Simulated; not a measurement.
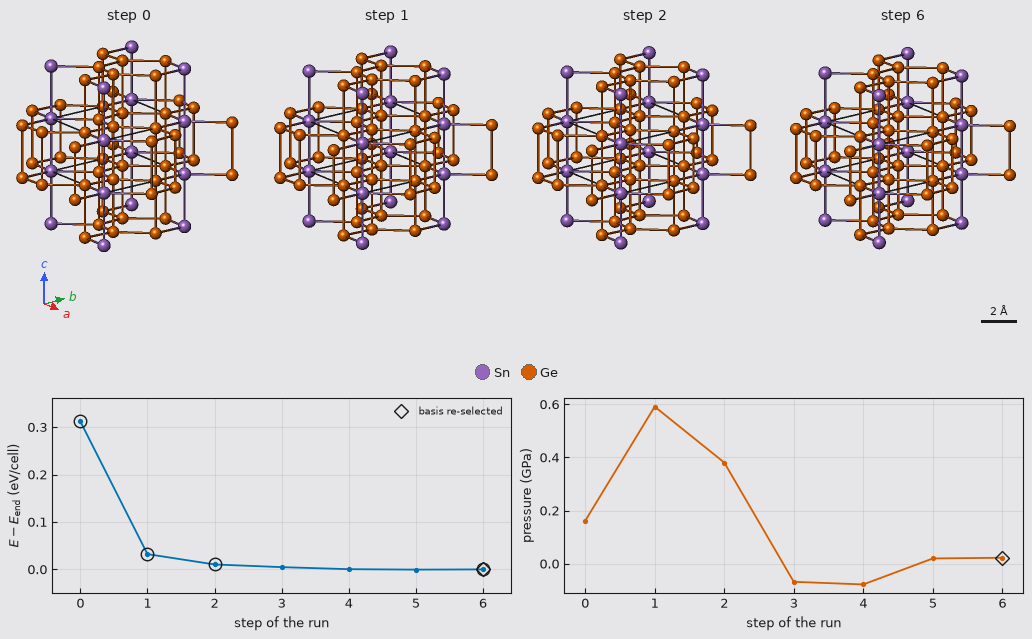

Frames of a relaxation of solid SnGe5 (a generated structure, set up in P-62m) (coarse preliminary run), marked on the history of the run. Style: ball-and-stick. Shown: the cell of the calculation, slightly off an axis.

All numbers below come from DFT PBE, scalar-relativistic, plane waves, PAW. (plane-wave cutoff 420 eV; k-point mesh 3 × 3 × 6; occupations gaussian; smearing width 0.1 eV; no spin polarisation; cell and atoms relaxed; force threshold 0.04 eV/Å; at most 70 steps)

> Describe the path.

The largest moves relative to the cell, 0.053 Å, are those of Ge atoms. Sn stays in place. The volume changes by −1.9 %, with a = b 7.691 → 7.883 Å (+2.5 %), c 3.058 → 2.855 Å (−6.6 %). Near-neighbour distances that change, for instance: Ge–Ge 3.058 → 2.855 Å, Sn–Sn 3.058 → 2.855 Å, Ge–Ge 2.474 → 2.559 Å, Ge–Sn 2.755 → 2.771 Å. Bond angles that change, for instance: Ge–Ge–Ge 127.7° → 125.6°. The space group stays P-62m (No. 189). After 5 accepted moves (6 points after the start) the energy has fallen by 0.312 eV per cell of the calculation. Largest force component: 0.39 eV/Å at the start, 0.0036 eV/Å at the end. Pressure: 0.16 GPa at the start and 0.02 GPa at the end. The SCF was repeated once at an unchanged geometry on a basis and grid sized afresh for the cell, which shifted the energy by 0.5 meV per cell of the calculation at most. Energy changes below include the shifts from bases selected anew. From step 0 to 1: Ge atoms move most (0.03 Å), volume −2.6 %, energy −0.280 eV per cell of the calculation. From step 1 to 2: volume +0.2 %, energy −21.8 meV per cell of the calculation. From step 2 to 6: volume +0.5 %, energy −10.4 meV per cell of the calculation.

The PBE cell relaxation behind this (6 atoms in its input) needed 67 s on one thread of Intel Xeon Platinum 8259CL (Skylake/Cascade Lake), with a peak memory of 0.49 GiB. Command: `dft run input.yaml --threads 1 --pin off --max-ram 2560MiB --backend cpu --events-out ev --progress --plain --runs-dir out`. The host was shared, and the program was a development build.
